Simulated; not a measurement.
**Work function of Cr(100): what the settings cost and change**

How far do cutoff, k-mesh and smearing move the work function of Cr(100)?

Program: an electronic-structure code. Level of theory: plane-wave DFT, PBE, built-in PAW. Results are calculated unless marked as measured.

**1. Set-up**

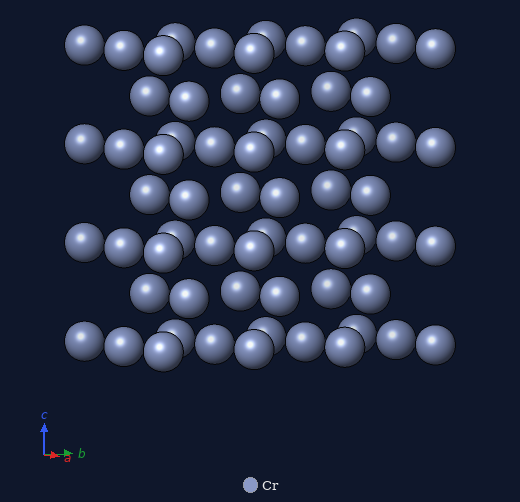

The cell as given, from the side, with the c axis up (chromium light blue). 2×3×1 cells are drawn. Some periodic images of atoms are drawn too.

The cell holds 7 atoms: 7 Cr. Its edges and angles: a = 2.880 Å, b = 2.880 Å, c = 26.640 Å, α = 90.0°, β = 90.0°, γ = 90.0°. Vacuum lies along c.

**2. Slab, setting cutoff 200 eV**

A work function rests on the faint tail of the density, so the SCF threshold is tight. The cutoff is raised first; then mesh and smearing are varied at the default cutoff.

input.yaml reads:

```yaml
crystal:
  lattice:
    - [2.88, 0.0, 0.0]
    - [0.0, 2.88, 0.0]
    - [0.0, 0.0, 26.64]
  atoms:
    - { symbol: Cr, position: [0.0, 0.0, 0.3378378378], spin: 2.0 }
    - { symbol: Cr, position: [0.5, 0.5, 0.3918918919], spin: -2.0 }
    - { symbol: Cr, position: [0.0, 0.0, 0.4459459459], spin: 2.0 }
    - { symbol: Cr, position: [0.5, 0.5, 0.5], spin: -2.0 }
    - { symbol: Cr, position: [0.0, 0.0, 0.5540540541], spin: 2.0 }
    - { symbol: Cr, position: [0.5, 0.5, 0.6081081081], spin: -2.0 }
    - { symbol: Cr, position: [0.0, 0.0, 0.6621621622], spin: 2.0 }
magnetization:
  spin_polarized: true
kpoints:
  mp_grid: { grid: [14, 14, 1] }
hamiltonian:
  xc: pbe
scf:
  occupations: { method: fermi_dirac, width: 0.1 }
  convergence: { dr2_threshold: 1.0e-09 }
efield:
  axis: 3
  dipole_correction: true
  ramp_position: 0.97
  ramp_width: 0.06
basis:
  ecutwfc: "200 eV"
output:
  write_potential: true
  write_density: true
  volumetric_format: npy
  elf: true
```

Run with:

```console
dft run input.yaml --threads 2 --pin off --max-ram 3072MiB --backend cpu --events-out ev --progress --plain --runs-dir out
```

Numbers of over 12 decimals in the logs are rounded to 6 here.

Output:

```text
Warning: basis.ecutwfc = 200 eV is below the records' recommended 420 eV, and the density's cutoff is lower with it unless basis.ecutrho_ratio is high enough to keep the records' density cutoff: compare with a run at a higher cutoff
Warning: basis.ecutrho_ratio 4 (ecutrho = 800 eV, dense FFT grid 15×15×125): the grid does not resolve the core-correction charge of Cr (measure 0.10 e/Å^2.5); warned from 0.08. The energy and each atom's force then go with where the atoms sit on the grid: [figures from the program's tests cut] If this deck is also warned that a cutoff or its ratio is below what is recommended, mend that before anything below. First try basis.xc_grid, which is 1 on this run (the dense grid itself), where it is not refused (2, then 3). Above 1 the core-correction charge is laid on the exchange–correlation grid, and this warning is never given, whether or not the level is enough: [rest of the remark cut]
Engine: dft, x86_64-unknown-linux-gnu
Pseudopotentials: kind: paw
Pseudopotential: Cr, paw, valence charge 14, recommended cutoff 420 eV (normal), Cr.paw
Functional definition: PBE
  parameter kappa = 0.804
  parameter beta = 0.066725
  exchange = pbe_x(kappa = kappa, mu = beta*pi^2/3)
  correlation = pbe_c(beta = beta)
Crystal: 7 atoms, lattice volume = 220.963 Å³
Basis set: ecut = 200 eV, 1465 PW (Γ)
Bands: 68, of which v1, the nominal top of the filled ones, is band 49 counted from 1 (48 counted from 0)
Symmetry: 8 space group operations
k-points: 36 of 196
Non-local potential: Cr, projectors of the file, l = 0: 3, l = 1: 2, l = 2: 3, l = 3: 1
PAW form: soft (Blöchl's): semilocal exchange-correlation on the pseudo side does not see the compensation charge
PAW one-centre angular grid: Cr, 590 points (default); XC on 64 Gauss nodes
Initial density: superposition of atomic densities (neutral atoms: chi_scale 0, normalization atom)
Starting moments: Σ|m| = 14 μB on 7 of 7 sites
Initial wavefunctions: pseudopotential atomic-orbital guess
Functional: x = pbe(κ = 0.804, μ = 0.219515), c = pbe(β = 0.066725)
SCF iter   1: F=—  HF=-23629.889452 eV  |F-HF|=—  |Δ(HF+E_count)|=         —  Δρ=1.33e-1 (↑1.33e-1 ↓1.25e-1)  dr2=8.87e1  dr2_m=1.05e1  M=1.641 μB ∫|m|=3.891 μB  β_m=1.00  ethr=3.10e-3  p=0.000 e·Å  D=1.86e-13 V/Å  ΔV_dip=-0.00 eV  dr2_dipole=1.29e-7  V_vac-E_F(+/−)=5.60/5.60 eV  ⟨swp⟩=9.3  Hψ=22418  notcnv=0
Mixer restart at iter 1: flushing history
efield: sawtooth ramp at fractional position 0.9700 (set: `efield.ramp_position`, or a place that a band, a saddle search or an elastic batch's reference lends), width 0.0600; the density the first Hamiltonian is built on has a dipole p = 0.000 e·Å; the dipole correction subtracts the counter field D = 1.86e-13 V/Å, which shifts the + side's vacuum level by -0.00 eV against the − side's; the planar-averaged density in the ramp window peaks in size at 3.0e-5 e/Å³
preconditioner: auto → LDOS  [metal: Δε(μ)=0.006 eV  Ē_g=5.408 eV  σ=0.100 eV  W_gap=0.02  n_scr=56 (ndim 8)  ℏωp=16.2 eV  f_vac=0.548  D(μ)=5.97/eV (n_scr^D=30)]
spin=Collinear: LDOS preconditioning applied to the charge; magnetization (m = ρ↑ − ρ↓) channel mixes plain (no charge-response kernel on spin).
SCF iter   2: F=—  HF=-23589.189440 eV  |F-HF|=—  |Δ(HF+E_count)|=    4.07e1  Δρ=6.04e-2 (↑6.04e-2 ↓4.74e-2)  dr2=9.28e0  dr2_m=3.60e0  M=0.344 μB ∫|m|=2.444 μB  β_m=0.42  ethr=3.10e-3  p=0.000 e·Å  D=3.10e-5 V/Å  ΔV_dip=-0.00 eV  dr2_dipole=7.91e-12  V_vac-E_F(+/−)=5.06/5.06 eV  ⟨swp⟩=3.2  Hψ=13274  notcnv=0  defer=47
density mixer auto → msr1: a metal under ldos (density of states about μ 3.06 of a free-electron gas's, 56 screened modes)
SCF iter   3: F=—  HF=-23585.937747 eV  |F-HF|=—  |Δ(HF+E_count)|=    3.25e0  Δρ=8.46e-2 (↑7.94e-2 ↓8.46e-2)  dr2=1.46e0  dr2_m=1.32e1  M=-3.100 μB ∫|m|=12.828 μB  β_m=0.71  ethr=3.10e-3  p=0.000 e·Å  D=3.50e-5 V/Å  ΔV_dip=-0.00 eV  dr2_dipole=3.06e-8  V_vac-E_F(+/−)=4.94/4.95 eV  ⟨swp⟩=3.0  Hψ=12014  notcnv=0  defer=5
SCF iter   4: F=—  HF=-23583.056651 eV  |F-HF|=—  |Δ(HF+E_count)|=    2.88e0  Δρ=6.67e-2 (↑5.83e-2 ↓6.67e-2)  dr2=9.64e-1  dr2_m=7.76e0  M=-3.299 μB ∫|m|=12.405 μB  β_m=0.85  ethr=1.49e-3  p=0.000 e·Å  D=7.40e-6 V/Å  ΔV_dip=-0.00 eV  dr2_dipole=6.03e-8  V_vac-E_F(+/−)=4.96/4.97 eV  ⟨swp⟩=2.2  Hψ=8316  notcnv=0  defer=2
SCF iter   5: F=—  HF=-23582.074460 eV  |F-HF|=—  |Δ(HF+E_count)|=   9.82e-1  Δρ=5.22e-2 (↑4.95e-2 ↓5.22e-2)  dr2=7.73e-1  dr2_m=5.07e0  M=-3.342 μB ∫|m|=11.527 μB  β_m=0.74  ethr=9.84e-4  p=-0.000 e·Å  D=-1.69e-6 V/Å  ΔV_dip=0.00 eV  dr2_dipole=1.89e-7  V_vac-E_F(+/−)=4.48/4.48 eV  ⟨swp⟩=3.1  Hψ=8019  notcnv=0  defer=4
SCF iter   6: F=—  HF=-23581.764599 eV  |F-HF|=—  |Δ(HF+E_count)|=   3.10e-1  Δρ=4.71e-2 (↑4.39e-2 ↓4.71e-2)  dr2=1.76e-1  dr2_m=4.15e0  M=-3.427 μB ∫|m|=11.211 μB  β_m=0.87  ethr=7.89e-4  p=-0.000 e·Å  D=-1.48e-5 V/Å  ΔV_dip=0.00 eV  dr2_dipole=7.67e-10  V_vac-E_F(+/−)=4.45/4.45 eV  ⟨swp⟩=2.1  Hψ=8143  notcnv=0  defer=5
SCF iter   7: F=—  HF=-23581.710081 eV  |F-HF|=—  |Δ(HF+E_count)|=   5.45e-2  Δρ=4.31e-2 (↑4.06e-2 ↓4.31e-2)  dr2=1.62e-1  dr2_m=3.51e0  M=-3.550 μB ∫|m|=11.376 μB  β_m=0.94  ethr=1.80e-4  p=-0.000 e·Å  D=-1.71e-5 V/Å  ΔV_dip=0.00 eV  dr2_dipole=3.34e-7  V_vac-E_F(+/−)=4.28/4.28 eV  ⟨swp⟩=2.0  Hψ=7676  notcnv=0  defer=7
SCF iter   8: F=—  HF=-23581.658559 eV  |F-HF|=—  |Δ(HF+E_count)|=   5.15e-2  Δρ=4.02e-2 (↑3.84e-2 ↓4.02e-2)  dr2=1.10e-1  dr2_m=3.10e0  M=-3.603 μB ∫|m|=11.629 μB  β_m=0.97  ethr=1.65e-4  p=-0.000 e·Å  D=-1.54e-5 V/Å  ΔV_dip=0.00 eV  dr2_dipole=1.34e-8  V_vac-E_F(+/−)=4.23/4.23 eV  ⟨swp⟩=1.4  Hψ=5030  notcnv=0  defer=7
SCF iter   9: F=—  HF=-23581.564631 eV  |F-HF|=—  |Δ(HF+E_count)|=   9.39e-2  Δρ=3.52e-2 (↑3.38e-2 ↓3.52e-2)  dr2=7.47e-2  dr2_m=2.39e0  M=-3.668 μB ∫|m|=12.044 μB  β_m=0.11  ethr=1.13e-4  p=-0.000 e·Å  D=-1.30e-5 V/Å  ΔV_dip=0.00 eV  dr2_dipole=8.05e-8  V_vac-E_F(+/−)=4.22/4.23 eV  ⟨swp⟩=1.9  Hψ=5971  notcnv=0  defer=7
[...]
SCF iter  14: F=—  HF=-23581.234618 eV  |F-HF|=—  |Δ(HF+E_count)|=   1.96e-3  Δρ=9.00e-4 (↑9.00e-4 ↓8.94e-4)  dr2=1.29e-3  dr2_m=1.43e-3  M=-3.905 μB ∫|m|=14.104 μB  β_m=0.79  ethr=1.15e-5  p=0.000 e·Å  D=1.65e-6 V/Å  ΔV_dip=-0.00 eV  dr2_dipole=4.93e-8  V_vac-E_F(+/−)=4.07/4.08 eV  ⟨swp⟩=2.8  Hψ=7833  notcnv=0  defer=7
SCF iter  15: F=—  HF=-23581.234394 eV  |F-HF|=—  |Δ(HF+E_count)|=   2.24e-4  Δρ=2.46e-4 (↑2.46e-4 ↓2.42e-4)  dr2=5.09e-4  dr2_m=7.44e-5  M=-3.906 μB ∫|m|=14.160 μB  β_m=0.65  ethr=1.32e-6  p=-0.000 e·Å  D=-2.43e-6 V/Å  ΔV_dip=0.00 eV  dr2_dipole=4.08e-8  V_vac-E_F(+/−)=4.07/4.07 eV  ⟨swp⟩=2.9  Hψ=9495  notcnv=0  defer=7
SCF iter  16: F=—  HF=-23581.234344 eV  |F-HF|=—  |Δ(HF+E_count)|=   4.95e-5  Δρ=3.92e-5 (↑3.92e-5 ↓3.21e-5)  dr2=2.62e-5  dr2_m=2.02e-6  M=-3.906 μB ∫|m|=14.157 μB  β_m=0.82  ethr=5.20e-7  p=-0.000 e·Å  D=-1.97e-7 V/Å  ΔV_dip=0.00 eV  dr2_dipole=1.80e-11  V_vac-E_F(+/−)=4.06/4.07 eV  ⟨swp⟩=2.1  Hψ=6597  notcnv=0  defer=7
SCF iter  17: F=—  HF=-23581.234351 eV  |F-HF|=—  |Δ(HF+E_count)|=   6.83e-6  Δρ=3.67e-5 (↑1.79e-5 ↓3.67e-5)  dr2=4.94e-6  dr2_m=9.08e-7  M=-3.907 μB ∫|m|=14.157 μB  β_m=0.69  ethr=2.68e-8  p=-0.000 e·Å  D=-9.30e-7 V/Å  ΔV_dip=0.00 eV  dr2_dipole=1.12e-8  V_vac-E_F(+/−)=4.06/4.06 eV  ⟨swp⟩=3.2  Hψ=9622  notcnv=0  defer=7
SCF iter  18: F=—  HF=-23581.234346 eV  |F-HF|=—  |Δ(HF+E_count)|=   4.92e-6  Δρ=8.87e-6 (↑8.12e-6 ↓8.87e-6)  dr2=4.99e-7  dr2_m=1.07e-7  M=-3.907 μB ∫|m|=14.159 μB  β_m=0.78  ethr=5.04e-9  p=-0.000 e·Å  D=-6.15e-8 V/Å  ΔV_dip=0.00 eV  dr2_dipole=2.78e-9  V_vac-E_F(+/−)=4.06/4.06 eV  ⟨swp⟩=3.0  Hψ=9514  notcnv=0  defer=7
SCF iter  19: F=—  HF=-23581.234347 eV  |F-HF|=—  |Δ(HF+E_count)|=   4.70e-7  Δρ=4.83e-6 (↑4.52e-6 ↓4.83e-6)  dr2=1.17e-7  dr2_m=2.91e-8  M=-3.907 μB ∫|m|=14.159 μB  β_m=0.75  ethr=5.10e-10  p=-0.000 e·Å  D=-2.56e-7 V/Å  ΔV_dip=0.00 eV  dr2_dipole=1.38e-9  V_vac-E_F(+/−)=4.06/4.06 eV  ⟨swp⟩=3.0  Hψ=9854  notcnv=0  defer=7
SCF iter  20: F=—  HF=-23581.234347 eV  |F-HF|=—  |Δ(HF+E_count)|=   1.58e-7  Δρ=1.50e-6 (↑1.29e-6 ↓1.50e-6)  dr2=1.39e-8  dr2_m=3.15e-9  M=-3.907 μB ∫|m|=14.160 μB  β_m=0.79  ethr=1.19e-10  p=0.000 e·Å  D=9.53e-8 V/Å  ΔV_dip=-0.00 eV  dr2_dipole=2.71e-11  V_vac-E_F(+/−)=4.06/4.06 eV  ⟨swp⟩=3.1  Hψ=10223  notcnv=0  defer=7
SCF iter  21: F=—  HF=-23581.234347 eV  |F-HF|=—  |Δ(HF+E_count)|=   3.96e-8  Δρ=5.92e-7 (↑5.68e-7 ↓5.92e-7)  dr2=1.73e-9  dr2_m=4.29e-10  M=-3.907 μB ∫|m|=14.160 μB  β_m=0.74  ethr=1.42e-11  p=-0.000 e·Å  D=-5.52e-8 V/Å  ΔV_dip=0.00 eV  dr2_dipole=7.42e-11  V_vac-E_F(+/−)=4.06/4.06 eV  ⟨swp⟩=3.4  Hψ=10725  notcnv=0  defer=7
SCF iter  22: F=—  HF=-23581.234347 eV  |F-HF|=—  |Δ(HF+E_count)|=   2.32e-8  Δρ=2.81e-7 (↑2.49e-7 ↓2.81e-7)  dr2=3.15e-10  dr2_m=1.05e-10  M=-3.907 μB ∫|m|=14.160 μB  β_m=0.73  ethr=1.77e-12  p=-0.000 e·Å  D=-1.25e-9 V/Å  ΔV_dip=0.00 eV  dr2_dipole=5.44e-12  V_vac-E_F(+/−)=4.06/4.06 eV  ⟨swp⟩=4.5  Hψ=13086  notcnv=0  defer=7
SCF iter  23: F=-23581.234347 eV  HF=-23581.234347 eV  |F-HF|=3.16e-9  |Δ(HF+E_count)|=   1.16e-8  Δρ=7.08e-8 (↑6.78e-8 ↓7.08e-8)  dr2=5.39e-11  dr2_m=2.03e-12  M=-3.907 μB ∫|m|=14.160 μB  ethr=1.00e-12  p=0.000 e·Å  D=3.69e-11 V/Å  ΔV_dip=-0.00 eV  dr2_dipole=1.16e-12  V_vac-E_F(+/−)=4.06/4.06 eV  ⟨swp⟩=3.4  Hψ=22167  notcnv=0
WARN: efield: at this solve's end the planar-averaged density reaches 9.20e-5 e/Å³ inside the ramp window [0.9325, 0.0675] (bound 1e-5 e/Å³); by the running means of the window's planes the mean density over a ramp is at most 8.23e-5 e/Å³, which is held to the bound (the quickstart, § The vacuum guard, A window that rings); the window's nearer edge stands 7.20 Å from this solve's nearest atom along the axis. Its work [...]
SCF 1 converged in 23 iterations: F = -23581.234347 eV  dr2 = 5.39e-11
  greatest PAW one-centre occupation: 1.029 electrons in one spin orbital (limit 2), on the Cr atom at site 0 (counted from 0), in its partial waves of l = 1
WARN: The output density's exchange-correlation potential varies sharply where the density is thin. Do not read a vacuum level from v_tot or v_xc, or from such a field of the output density. On a cell that repeats whose density bears no net charge and no dipole along the vacuum's axis use v_es (v_loc + v_h of the components); under efield.dipole_correction with no amplitude use v_es + v_field, which holds any externa [...]
SCF converged after 23 iterations
Magnetization: -3.9073 μB (47.0464 up, 50.9536 down)
Absolute magnetization: 14.1595 μB (∫|ρ↑−ρ↓|, with the PAW one-centre terms)
Spin contamination: 3.2186 ħ² per cell (⟨S²⟩ above its minimum at these occupations)
Per-site moments (μB) at R_I (Å): [(-2.707780, 1.028838), (1.686873, 1.028838), (-1.336510, 1.028838), (1.385023, 1.028838), (-1.336510, 1.028838), (1.686873, 1.028838), (-2.707780, 1.028838)]
Free energy (F): -23581.234347 eV
Harris-Foulkes:  -23581.234347 eV  (|F-HF|=3.16e-9)
Internal energy: -23581.068222 eV  (E = F + TS)
E sigma→0 (E₀):  -23581.151285 eV
Entropy (-TS):   -0.166125 eV (-23.732 meV/atom)
Fermi energy:    4.605241 eV
Dipole field:    D = -0.000001 V/Å  (p = -0.000002 e·Å, saw-weighted, corrected)
Work function:   Φ+ = 4.0571 eV (in doubt: plateau slope 2.3e-2 eV/Å)   Φ− = 4.0608 eV (in doubt: plateau slope 2.1e-2 eV/Å)
Levels:          The Fermi level and band energies are counted from a zero that moves with the ramp; work functions are not
Vacuum region:   at the solve's end the planar-averaged density reaches 9.20e-5 e/Å³ inside the ramp window [0.9325, 0.0675] (bound 1e-5 e/Å³); by the running means of the window's planes the mean density over a ramp is at most 8.23e-5 e/Å³, which is held to the bound (the quickstart, § The vacuum guard, A window that rings)
--- Per-component energies (eV) ---
  E_band       = -2548.610472
  E_kinetic    = 2528.640426
  E_local      = -189274.411110  (includes V_loc(G=0)·N_el)
  E_nonlocal   = 600.403992
  E_hartree    = 93393.100668
  E_xc         = -992.787953
  E_vxc        = -1266.807964  (∫ρ·V_xc dr)
  E_paw        = -8459.477262  (= ΣΔE_a)
  E_vpaw       = -1922.680462  (= ΣTr[D̂ρ^β])
  E_aug_tail   = 0.044250  (compensation charges beyond the density's cutoff)
  E_efield     = 0.000000  (sawtooth field / dipole correction)
  E_vefield    = 0.000000  (∫n·V_field dr)
  E_ewald      = 78623.418767
  E_smearing   = -0.166125  (= −TS)
  E_closure    = -0.000000  (closes the sum)
  Σ components = -23581.234347   (vs F -23581.234347, Δ=0.00e0)
--- Band table (eV; the first three rows and the last of 72) ---
  k-point 0 ↑: bands = [... 45 lower, 3.8511, 3.9198, 4.2243, 4.2620, 4.8052, 4.9995, 5.0834, 5.2155, ... 15 higher]
  k-point 1 ↑: bands = [... 45 lower, 3.9787, 4.0346, 4.1497, 4.4070, 4.8725, 4.9794, 5.0376, 5.1740, ... 15 higher]
  k-point 2 ↑: bands = [... 45 lower, 4.0008, 4.0193, 4.4355, 4.7027, 4.9214, 5.0076, 5.1326, 5.2450, ... 15 higher]
  k-point 35 ↓: bands = [... 45 lower, 4.2218, 4.2218, 4.6425, 4.7647, 5.2807, 5.3424, 5.6244, 5.6370, ... 15 higher]
```

Elapsed: 3.2 min, on 2 threads of AMD EPYC 7R43, shared host; peak memory 0.65 GiB; 3.7 min of CPU time.

This step gave:

- energy at zero smearing: -23581.1513 eV
- total moment: -3.907 μB
- site moments: -2.708, 1.687, -1.337, 1.385, -1.337, 1.687, -2.708 μB
- work function, upper face: 4.057 eV

Running mean over 1.44 Å of the planar mean; the ramp of the sawtooth is left out. Table of electron's electrostatic potential energy less the Fermi level by z:

| z (Å) | electron's electrostatic potential energy less the Fermi level (eV) |
| --- | --- |
| 4 | 3.97 |
| 6 | 3.76 |
| 8 | -1.22 |
| 10 | -9.45 |
| 12 | -9.37 |
| 14 | -9.35 |
| 16 | -9.49 |
| 18 | -6.72 |
| 20 | 3.52 |
| 22 | 3.93 |

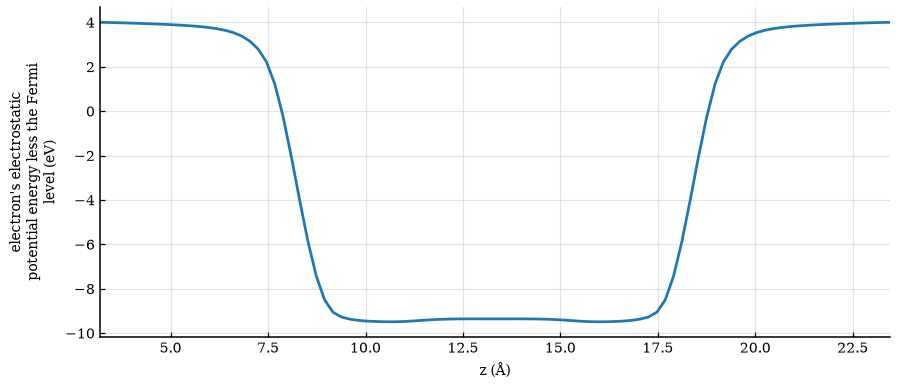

Electron's electrostatic potential energy less the Fermi level, plotted against z.

Site moment by atom:

| atom | site moment (μB) |
| --- | --- |
| Cr1 | -2.71 |
| Cr2 | 1.69 |
| Cr3 | -1.34 |
| Cr4 | 1.39 |
| Cr5 | -1.34 |
| Cr6 | 1.69 |
| Cr7 | -2.71 |

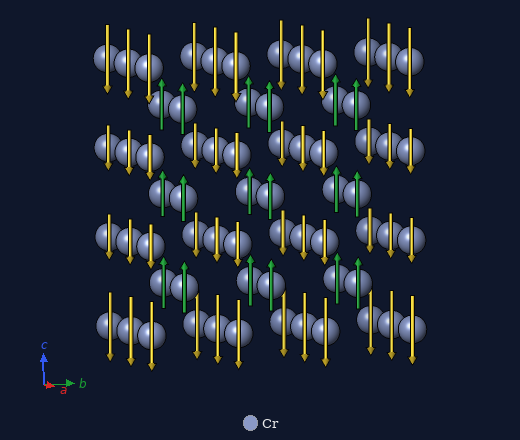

Site moment as arrows, the longest 2.71 μB. Up and down stand for the sign. Arrows give size and sign along the axis of quantisation, drawn up and down the page. The two directions have two colours. 2×3×1 cells are drawn. Some periodic images of atoms are drawn too.

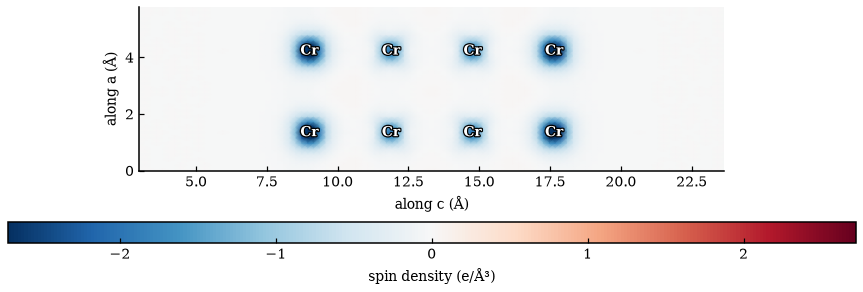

Spin density in the ca plane at fractional y = 0.000, with atoms of Cr within 0.2 Å of it. The map starts off the cell's origin, so that atoms lie inside it. The far vacuum is left out of the map.

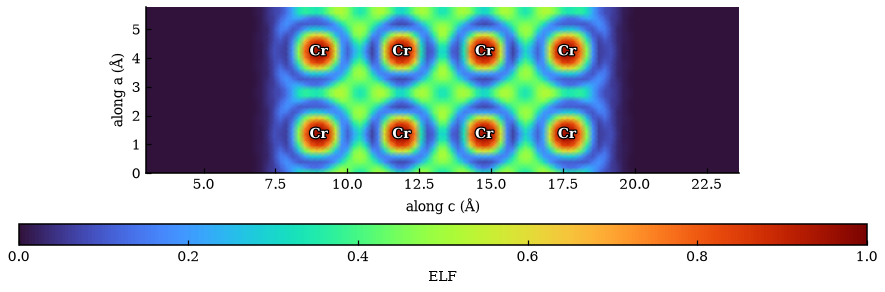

ELF in the ca plane at fractional y = 0.000, with atoms of Cr within 0.2 Å of it. It is the smooth field of the valence electrons, not physical close to the nuclei. The map starts off the cell's origin, so that atoms lie inside it. The far vacuum is left out of the map.

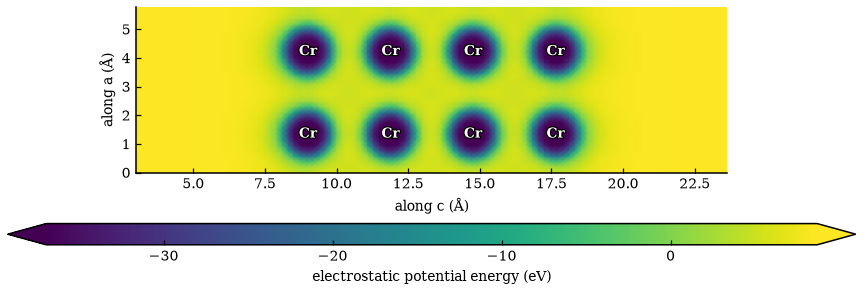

Electrostatic potential energy in the ca plane at fractional y = 0.000, with atoms of Cr within 0.2 Å of it. With pseudopotentials it is smooth inside the atoms' cores, unlike the true potential. The map starts off the cell's origin, so that atoms lie inside it. The far vacuum is left out of the map.

The work function is 4.057 eV. The program marks this work function as in doubt.

**3. Slab**

Changes to input.yaml since step 2:

```diff
@@ -28,3 +28,3 @@
 basis:
-  ecutwfc: "200 eV"
+  ecutwfc: "300 eV"
 output:
@@ -33,2 +33 @@
   volumetric_format: npy
-  elf: true
```

Output:

```text
[...]
Crystal: 7 atoms, lattice volume = 220.963 Å³
Basis set: ecut = 300 eV, 2547 PW (Γ)
Bands: 68, of which v1, the nominal top of the filled ones, is band 49 counted from 1 (48 counted from 0)
Symmetry: 8 space group operations
k-points: 36 of 196
[...]
k-point 1 ↑: bands = [... 45 lower, 3.9638, 3.9812, 4.1408, 4.1699, 4.1728, 4.4384, 4.6640, 4.6827, ... 15 higher]
  k-point 2 ↑: bands = [... 45 lower, 3.9216, 3.9873, 4.2188, 4.3015, 4.4183, 4.4387, 4.5419, 4.6183, ... 15 higher]
  k-point 35 ↓: bands = [... 45 lower, 5.1477, 5.1477, 5.8093, 5.8119, 5.9637, 6.0183, 6.0793, 6.0962, ... 15 higher]
[key lines of the parts left out:]
SCF converged after 18 iterations
Magnetization: 4.0476 μB (51.0238 up, 46.9762 down)
Free energy (F): -23639.371435 eV
Fermi energy:    4.889903 eV
Dipole field:    D = 0.000000 V/Å  (p = 0.000000 e·Å, saw-weighted, corrected)
Work function:   Φ+ = 3.7157 eV   Φ− = 3.7158 eV
```

Wall time 3.6 min (2 threads); peak memory 0.92 GiB.

The work function is 3.716 eV, -0.341 eV from the run “cutoff 200 eV”, at 1.3 times its CPU time.

(Continued in part 2 of 2.)

[Logs are printed without paths, hosts, clocks, repeated set-up lines and the standing remarks that a program may print on its own settings, such as how far it seeks lower states.]

[Hosts, paths, dates, database ids (printed as entryN), source tags and the programs' standing remarks are cut or masked in the printed files.]

[Maps of the electrostatic potential energy from the program leave out the sawtooth potential of an applied field or a dipole correction, so their vacuum need not be flat; planar profiles and work functions include it.]
